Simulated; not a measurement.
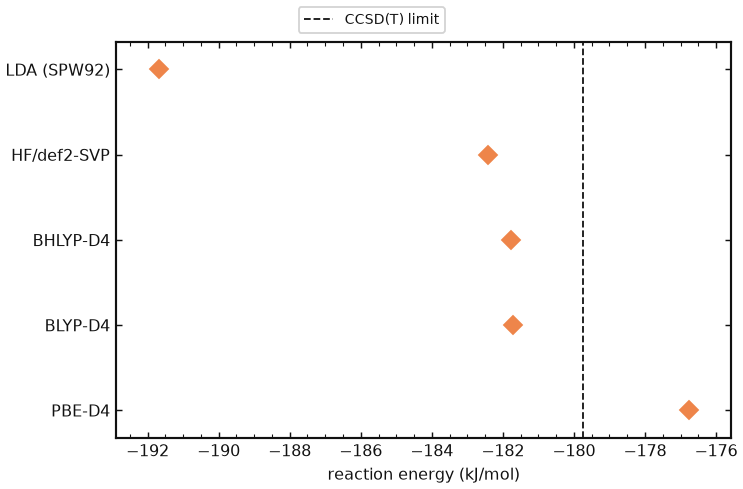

Electronic reaction energy of BSiH₃ClF (B[SiH](F)Cl) + C₃H₉N (CC(C)N) → C₃H₁₀BN (BNC(C)C) + SiH₂ClF (F[SiH2]Cl) (SMILES in brackets) at several levels (functionals in def2-TZVPP unless a basis is named), isolated molecules at PBE0-D4 triple-zeta geometries, minima by their frequencies, no zero-point or thermal terms. The line is frozen-core CCSD(T) at the basis limit (MP2 extrapolated from triple and quadruple zeta, plus CCSD(T) less MP2 in a smaller set). The distance of HF/def2-SVP to the limit includes basis error.

Q: What do zero-point energy and temperature add?

A: Zero-point change 1.3 kJ/mol; at 298.15 K and 1 bar the CCSD(T) limit plus thermal terms gives an enthalpy of reaction of −180.7 and a free energy of −176.9 kJ/mol (harmonic PBE0-D4 modes, ideal gas).

Q: Give the values.

A:
```tsv
level	kJ/mol	less CCSD(T) limit
LDA (SPW92)	−191.7	−11.9
HF/def2-SVP	−182.4	−2.7
BHLYP-D4	−181.8	−2.0
BLYP-D4	−181.7	−2.0
PBE-D4	−176.8	3.0
CCSD(T) limit	−179.7	0.0
```

Caveats: one conformer of each flexible molecule.
